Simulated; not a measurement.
## Energy of Cr3Pd along an even scaling of the cell

System: Cr3Pd (4 atoms in the cell).
Method: DFT PBEsol, scalar-relativistic, plane waves, PAW, spin-polarised.

The 5 runs differ only in the geometry, by an even scaling of the cell at fixed fractional positions. The structure was built on a prototype by a generator; it need not be a known phase.

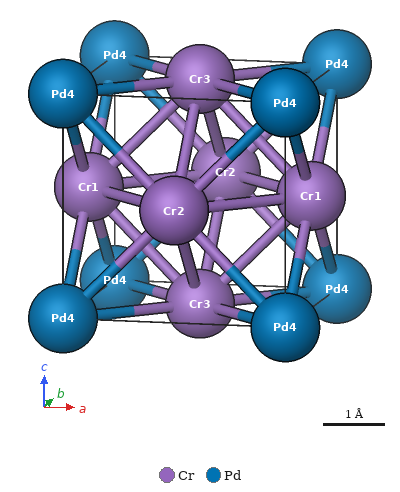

Figure 1. The structure of run 3 (ball-and-stick view of the cell of the calculation, seen slightly off an axis; atoms are numbered from 1 in the order of the input).

## Input of run 3
```yaml
crystal:
  lattice:
    - [3.7864514698, 0.0, 0.0]
    - [0.0, 3.7864514698, 0.0]
    - [0.0, 0.0, 3.7864514698]
  atoms:
    - { symbol: Cr, position: [0.0, 0.5, 0.5], spin: 4.5 }
    - { symbol: Cr, position: [0.5, 0.0, 0.5], spin: 4.5 }
    - { symbol: Cr, position: [0.5, 0.5, 0.0], spin: 4.5 }
    - { symbol: Pd, position: [0.0, 0.0, 0.0] }
basis:
  ecutwfc: 420
kpoints:
  mp_grid: { grid: [12, 12, 12] }
hamiltonian:
  xc: pbesol
scf:
  occupations: { method: gaussian, width: 0.1 }
  lower_state_search: "off"
output:
  forces: true
  stress: true
  eigenvalues: true
  populations: true
magnetization:
  spin_polarized: true
```

Run 4 differs from it as follows:
```diff
-    - [3.7864514698, 0.0, 0.0]
-    - [0.0, 3.7864514698, 0.0]
-    - [0.0, 0.0, 3.7864514698]
+    - [3.8745398861, 0.0, 0.0]
+    - [0.0, 3.8745398861, 0.0]
+    - [0.0, 0.0, 3.8745398861]
```

## Results, with one run withheld

| run | volume per atom (Å³) | free energy per atom, from the lowest run given (meV) | pressure (GPa) |
| --- | --- | --- | --- |
| 1 | 12.118 | 0.00 | 0.00 |
| 2 | 12.845 | 31.59 | −13.19 |
| 3 | 13.572 | 114.09 | −22.63 |
| 4 | 14.541 | ? | ? |
| 5 | 15.753 | 538.63 | −37.07 |

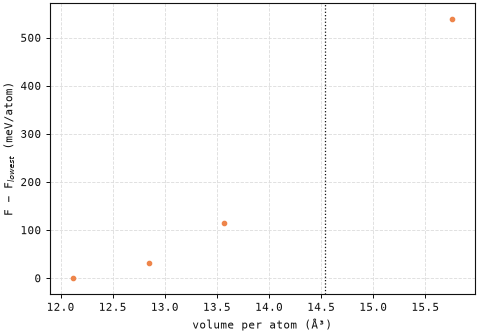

Figure 2. Free energy per atom of the runs given; the dotted line marks run 4.

Estimate the energy of run 4 from the others.

A quadratic polynomial in V^(−2/3) (the Birch–Murnaghan form), fitted to the 4 runs given, misses them by at most 0.72 meV per atom. With x = V^(−2/3) − 0.17669 Å⁻², it reads F = 98.978 − 15042 x + 5.6963e+05 x² (meV per atom). At run 4 it gives 276.31 meV per atom, and the run itself gives 278.50. The slope of the fit gives a pressure −dF/dV of −30.96 GPa there, and the run prints −31.05 GPa. The two needn't agree exactly: the fit is approximate, and the printed stress is taken on a finite basis. The fit has no minimum inside this range. So low a polynomial doesn't follow these energies more closely.

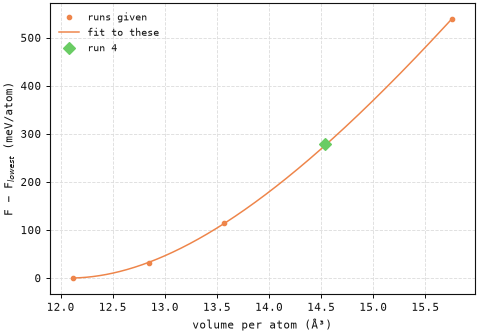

Figure 3. The fit and the withheld run.

## Output, shortened to warnings, some set-up lines, iterations and results (run 4)
```
WARN: the starting moments were not kept: the SCF closed with an absolute magnetisation of 1.4e-5 μB, where they sum to 13.5 μB in size (3 sites). That is at most 0.1 of that sum. Measured as dr2_m measures the in/out step, that magnetisation stands 7.0e-11 eV from none, at or under the dr2_threshold of 1.0e-7 eV: it is no larger than a step whose dr2_m would equal this threshold. The system may …
Basis set: ecut = 420 eV, 1141 PW (Γ), exchange–correlation on 54×54×54 points (8 copies of the dense FFT grid, shifted against one another)
Symmetry: 48 space group operations
k-points: 84 of 1728
Initial density: superposition of atomic densities (chi_scale 0.1, normalization cell, long waves kept (reshape's long-wave potential 0.00 eV rms))
[...]
SCF iter   1: F=—  HF=-16961.748929 eV  |F-HF|=—  |Δ(HF+E_count)|=         —  Δρ=2.17e-1 (↑2.17e-1 ↓2.06e-1)  dr2=1.47e2  dr2_m=5.11e0  M=7.054 μB ∫|m|=8.782 μB  β_m=0.30  …
SCF iter   2: F=—  HF=-16952.391951 eV  |F-HF|=—  |Δ(HF+E_count)|=    9.36e0  Δρ=1.89e-1 (↑1.89e-1 ↓5.97e-2)  dr2=1.44e1  dr2_m=6.92e0  M=7.712 μB ∫|m|=7.840 μB  β_m=0.30  …
SCF iter   3: F=—  HF=-16950.553792 eV  |F-HF|=—  |Δ(HF+E_count)|=    1.84e0  Δρ=9.51e-2 (↑9.51e-2 ↓5.54e-2)  dr2=1.84e0  dr2_m=2.75e0  M=9.324 μB ∫|m|=9.374 μB  β_m=0.30  …
SCF iter   4: F=—  HF=-16950.635499 eV  |F-HF|=—  |Δ(HF+E_count)|=   8.17e-2  Δρ=5.25e-2 (↑5.25e-2 ↓5.05e-2)  dr2=4.48e-1  dr2_m=1.32e0  M=9.165 μB ∫|m|=9.215 μB  β_m=0.30  …
SCF iter   5: F=—  HF=-16950.811914 eV  |F-HF|=—  |Δ(HF+E_count)|=   1.76e-1  Δρ=5.78e-2 (↑5.78e-2 ↓4.56e-2)  dr2=3.45e-1  dr2_m=1.37e0  M=8.417 μB ∫|m|=8.490 μB  β_m=0.65  …
[... 13 lines ...]
SCF iter  19: F=-16952.138438 eV  HF=-16952.138438 eV  |F-HF|=7.02e-9  |Δ(HF+E_count)|=   4.83e-7  Δρ=1.08e-5 (↑5.43e-6 ↓1.08e-5)  dr2=3.02e-8  dr2_m=2.93e-8  M=0.002 μB …
SCF iter  20: F=-16952.138438 eV  HF=-16952.138438 eV  |F-HF|=2.92e-8  |Δ(HF+E_count)|=   6.32e-8  Δρ=3.82e-6 (↑3.82e-6 ↓3.05e-6)  dr2=3.09e-8  dr2_m=1.07e-9  M=0.000 μB …
SCF iter  21: F=-16952.138438 eV  HF=-16952.138438 eV  |F-HF|=2.06e-9  |Δ(HF+E_count)|=   2.48e-9  Δρ=1.73e-6 (↑9.06e-7 ↓1.73e-6)  dr2=2.45e-9  dr2_m=3.61e-10  M=0.000 μB …
SCF iter  22: F=-16952.138438 eV  HF=-16952.138438 eV  |F-HF|=1.02e-10  |Δ(HF+E_count)|=  9.09e-11  Δρ=2.99e-7 (↑2.26e-7 ↓2.99e-7)  dr2=1.15e-10  dr2_m=1.12e-11  M=-0.000 μB …
SCF 1 converged in 22 iterations: F = -16952.138438 eV  dr2 = 1.15e-10
SCF converged after 22 iterations
Magnetization: -0.0000 μB (30.0000 up, 30.0000 down)
Absolute magnetization: 0.0000 μB (∫|ρ↑−ρ↓|, with the PAW one-centre terms)
Spin contamination: 0.0000 ħ² per cell (⟨S²⟩ above its minimum at these occupations)
Per-site moments (μB) at R_I (Å): [(-4.1724829589268485e-6, 1.1301317888186135), (-4.172482959128901e-6, 1.1301317888186135), (-4.172482958918941e-6, 1.1301317888186135), (-7.040613202180706e-7, 1.1301317888186135)]
Free energy (F): -16952.138438 eV
Harris-Foulkes:  -16952.138438 eV  (|F-HF|=1.02e-10)
Internal energy: -16952.106015 eV  (E = F + TS)
E sigma→0 (E₀):  -16952.122226 eV
Entropy (-TS):   -0.032423 eV (-8.106 meV/atom)
Fermi energy:    15.989981 eV
--- Per-component energies (eV) ---
  E_band       = -774.835209
  E_kinetic    = 1526.883772
  E_local      = -5932.750572  (includes V_loc(G=0)·N_el)
  E_nonlocal   = 455.498439
  E_hartree    = 2476.056487
  E_xc         = -578.520084
  E_vxc        = -737.194909  (∫ρ·V_xc dr)
  E_paw        = -7181.984829  (= ΣΔE_a)
  E_vpaw       = -1039.386868  (= ΣTr[D̂ρ^β])
  E_aug_tail   = 0.001497  (compensation charges beyond the density's cutoff)
  E_ewald      = -7718.073248
  E_core_change = 0.782523  (= ΣΔE_core)
  E_smearing   = -0.032423  (= −TS)
  E_closure    = 0.000000  (closes the sum)
  Σ components = -16952.138438   (vs F -16952.138438, Δ=0.00e0)
--- Forces (eV/Å), atoms counted from 1 ---
  atom   1  Cr     0.00000000    -0.00000000     0.00000000
  atom   2  Cr     0.00000000    -0.00000000     0.00000000
  atom   3  Cr    -0.00000000    -0.00000000     0.00000000
  atom   4  Pd    -0.00000000     0.00000000     0.00000000
  max |Σ_I F_I| component: 8.70e-29 eV/Å
--- Stress (GPa, compression-positive) ---
      -31.049165       0.000000       0.000000
       -0.000000     -31.049165       0.000000
        0.000000       0.000000     -31.049165
  P = ⅓ Tr σ = -31.0492 GPa (-310.492 kbar)
--- Löwdin populations: 4 sites ---
  site symbol       q [e]    m [muB]
     0     Cr     14.0913    -0.0000
     1     Cr     14.0913    -0.0000
     2     Cr     14.0913    -0.0000
     3     Pd     17.1072    -0.0000
  spilling = 0.010316 (of n_electrons = 60.000000)
```

Warnings of the run: some starting moments were not kept.

Time and hardware: 5 timed runs behind this (PBEsol single point; inputs of 4 atoms) took 9.6 s to 2.3 min of wall time each (median 15 s), on 2 threads (processor not recorded). The program was a development build.
